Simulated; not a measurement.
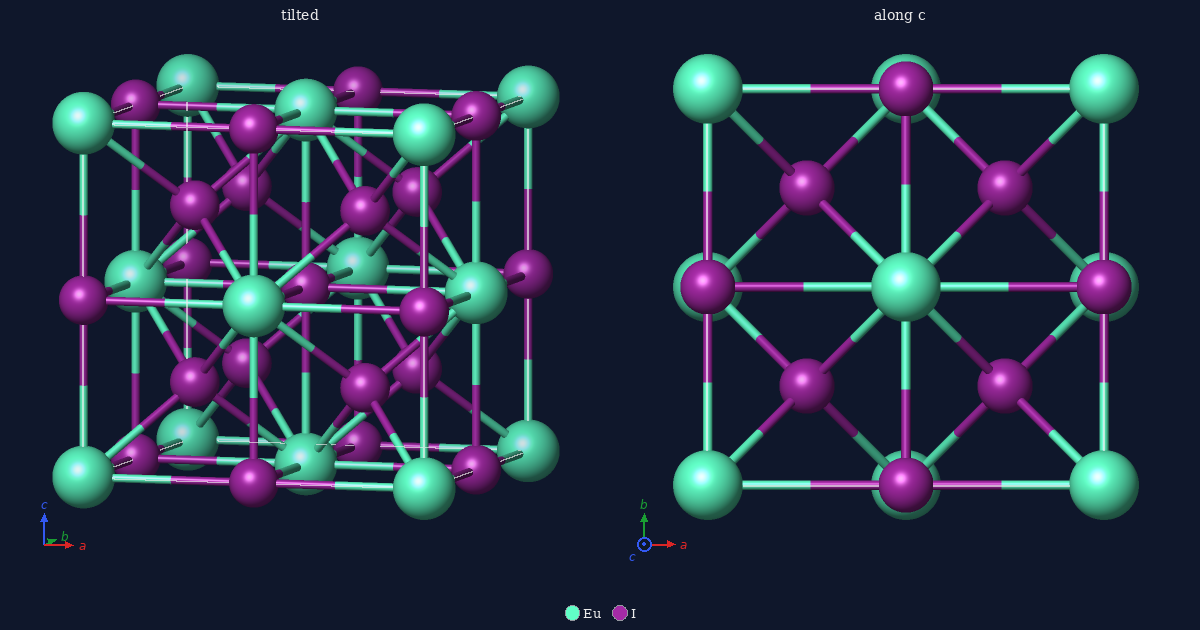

Crystal structure, ball-and-stick style, seen slightly off an axis and along the c axis. Thin lines show the conventional unit cell, with boundary atoms drawn in all their periodic places.

EuI₃, D0₃ (BiF₃ or Fe₃Al type), space group Fm-3m (No. 225), a = 8.336 Å, b = 8.336 Å, c = 8.336 Å, α = 90.00°, β = 90.00°, γ = 90.00°. Source of the structure: a structure type filled with these elements by a generator (whether the compound takes this form wasn't checked). Earlier steps of the study, as a rule a relaxation of our own, may have changed the cell and positions, so they can lie some per cent off the listed ones. The program was used for an electronic-structure calculation on it.

This one geometry was computed with an electronic-structure code (DFT, plane waves, PAW) at five levels of theory: LDA, PBE, PBE with spin-orbit coupling, PBEsol and r2SCAN.

Q: Which level gives the highest pressure at this volume, and what does that say about its equilibrium volume?

A: Highest: PBE (0.0 GPa), PBE with spin-orbit coupling (0.1 GPa) and r2SCAN (0.2 GPa), which points to the largest equilibrium volume. Lowest, with the smallest volume: LDA (-3.4 GPa). Levels within 0.5 GPa of each other can't be told apart.

Q: How does the band gap change with the level of theory?

A: All levels give a metal.

Q: Collect the results in a table.

A:
| level | cutoff (eV) | k-mesh of the run's cell | gap (eV) | pressure (GPa) | absolute moment (μB/atom) |
| --- | --- | --- | --- | --- | --- |
| LDA | 420 | 8×8×8 | metal | -3.4 | 1.88 |
| PBE | 420 | 8×8×8 | metal | 0.0 | 1.91 |
| PBE with spin-orbit coupling | 420 | 8×8×8 | metal | 0.1 | 1.81 |
| PBEsol | 420 | 8×8×8 | metal | -2.2 | 1.91 |
| r2SCAN | 500 | 8×8×8 | metal | 0.2 | 1.94 |

Gaps are taken on the k-mesh, the band path or extra points of each run.

Wall-clock times with 4 atoms in the input: PBEsol single point, 13 s; LDA single point, 17 s; PBE single point, 17 s; r2SCAN single point, 47 s; PBE single point with spin-orbit coupling, 3.9 min. They ran on 2 threads of Arm Neoverse V2. Launch command: `dft run input.yaml --threads 2 --pin off --max-ram 2662MiB --backend cpu --events-out ev --progress --plain --runs-dir out`. The times give a sense of scale, and aren't a controlled comparison. The hosts were shared with other jobs. The program was a development build.
